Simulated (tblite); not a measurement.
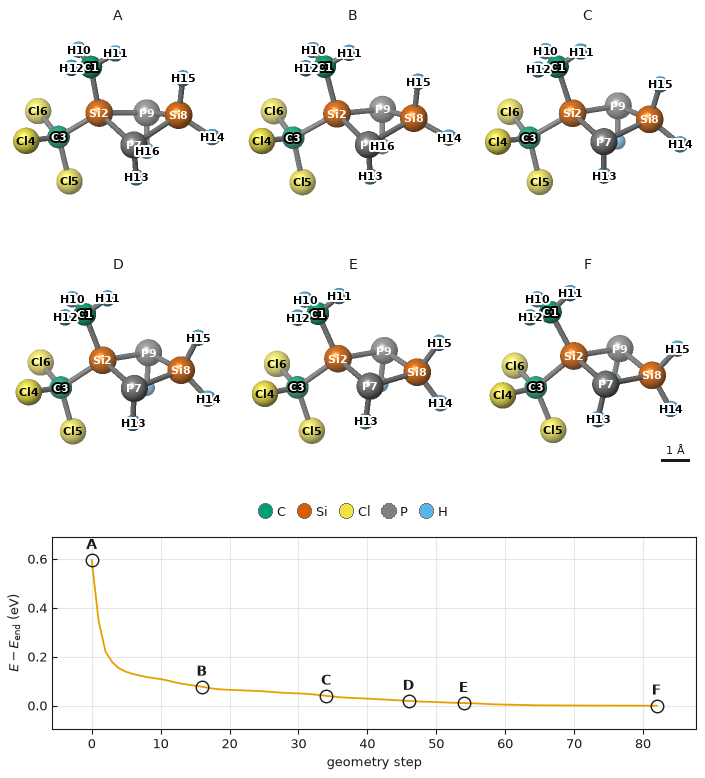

Frames of a relaxation of C2H7Cl3P2Si2, marked on the history of the run. The picture is a ball-and-stick view, seen at a tilt.

Computed with GFN2-xTB geometry optimisation, gas phase (tblite 0.8.0). 

> Describe the path.

The energy falls by 0.596 eV in 82 geometry steps. H15 moves most after the best rigid fit: 1.21 Å. Largest moves by element: H 1.21 Å, Cl 0.51 Å, P 0.50 Å, Si 0.46 Å, C 0.41 Å. Some distances before and after: Si2–C3 1.838 → 1.952 Å, P7–Si8 2.202 → 2.275 Å, Si8–P9 2.211 → 2.276 Å, C1–Si2 1.836 → 1.899 Å. Among the angles between lasting bonds that change: P7–Si2–P9 87.9° → 98.7°, C1–Si2–C3 115.0° → 106.1°, P7–Si8–P9 89.9° → 98.5°. Among other motions, torsion angles change about Si2–P9 by about 30°, Si2–P7 by about 30°, Si8–P9 by about 25°. Cost: 2.4 s on 1 thread of Arm Neoverse N1, on a shared host. From step 0 to 16: H16 moves most (0.21 Å), energy −0.518 eV. From step 16 to 34: H14 moves most (0.31 Å), energy −0.037 eV. From step 34 to 46: H15 moves most (0.33 Å), energy −0.021 eV. From step 46 to 54: H15 moves most (0.29 Å), energy −0.009 eV. From step 54 to 82: H14 moves most (0.29 Å), energy −0.011 eV.
